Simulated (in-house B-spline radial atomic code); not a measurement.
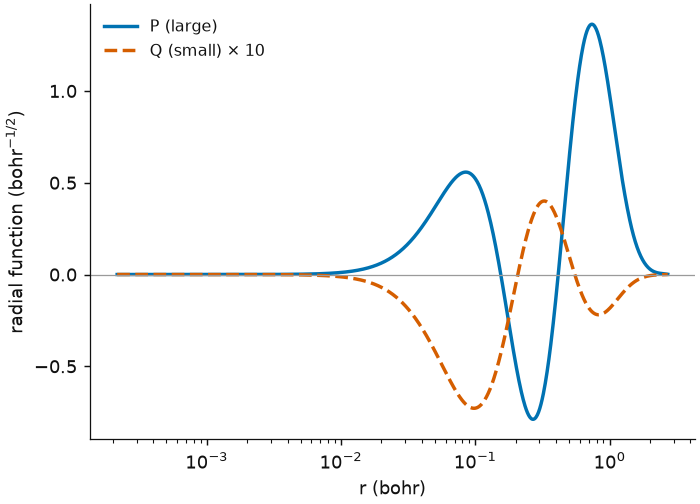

Np²⁰⁺ (Z = 93, 73 electrons) in the configuration [Ne] 3s1 3p6 3d10 4s2 4p6 4d10 4f14 5s2 5p6 5d6 (open shells shared over both j by 2j + 1). All numbers are computed, not measured: Dirac-Hartree-Fock, average of configuration, Fermi nucleus, basis-set limit (an in-house B-spline radial code).

The plot shows the large and small radial components of the 5d5/2 spinor.

### Describe it and give its main numbers.

The spinor has κ = −3: the large component has l = 2 and 2 radial nodes (r = 0.155 and 0.414 bohr), the small one has l = 3. The small component carries 0.094 % of the norm; ⟨r⟩ = 0.773 bohr and the eigenvalue is −503.2 eV.

The calculation behind this needed 0.76 s on one thread (processor not recorded).
